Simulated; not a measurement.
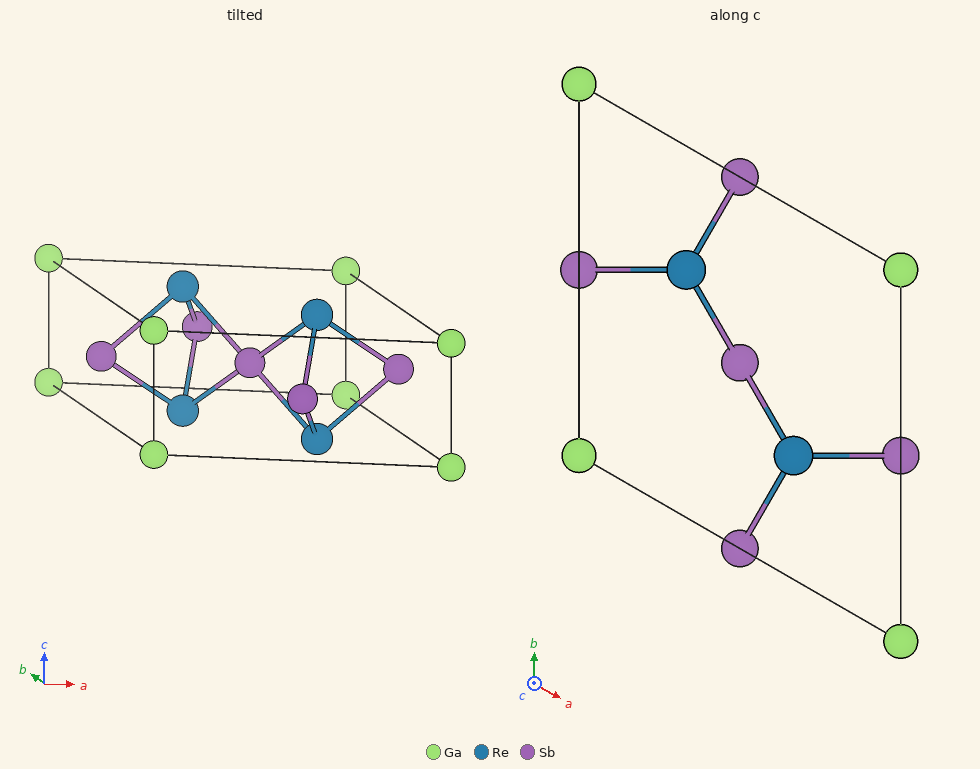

View slightly off an axis and along the c axis, drawn as a ball-and-stick model. The conventional unit cell is outlined; an atom on or near a face, edge or corner is repeated at each equivalent position. Cell: a = 7.49 Å, b = 7.49 Å, c = 3.19 Å, α = 90.00°, β = 90.00°, γ = 120.00°.

The initial geometry was a structure type filled with these elements by a generator (whether the compound takes this form wasn't checked). Earlier steps of the study may have refined or changed the cell and positions. It went into a calculation with the program.

What can be read from this drawing?

The stoichiometry is GaRe₂Sb₃. The atoms follow space group P6/mmm (No. 191); the Bravais lattice is primitive hexagonal. The prototype is CeCo₃B₂ type. With Z = 1, the cell contains 1 Ga, 2 Re, 3 Sb. Within bonding distance, the neighbour counts come to Re 6 and Sb 6. Not all metal-metal contacts are counted.

Run with DFT PBE, scalar-relativistic, plane waves, PAW and these settings: plane waves up to 420 eV, a 6×6×12 mesh of k-points, Gaussian smearing of 0.1 eV, no spin polarisation.

Classify it as metallic or gapped, with the value.

A metal: bands cross the Fermi level.

List the Bader charges.

Ga +0.26 e; Re -0.26 e; Sb +0.09 e.

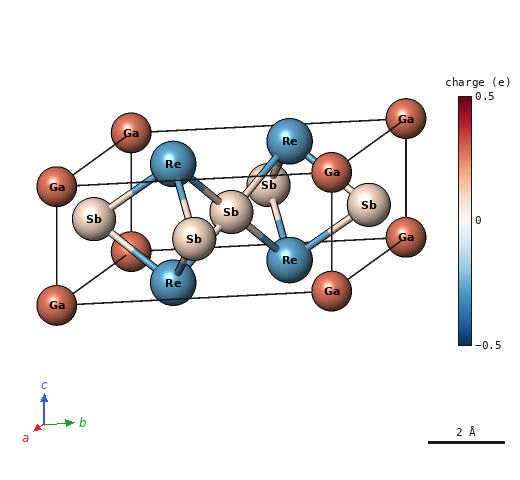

The atoms coloured by those charges. The run's cell of 6 atoms is drawn.

Does the calculation find this structure at rest?

Yes. All forces vanish to within 0.01 eV/Å. The pressure is 0.0 GPa, close to zero.

Cost: the PBE single point behind this (6 atoms in its input) took 2.5 min of wall time on one thread of Intel Xeon Platinum 8259CL (Skylake/Cascade Lake), with a peak memory of 1 GiB. The command was `dft run input.yaml --threads 1 --pin off --max-ram 2560MiB --backend cpu --events-out ev --progress --plain --runs-dir out`. The host was shared with other jobs. The program was a development build.
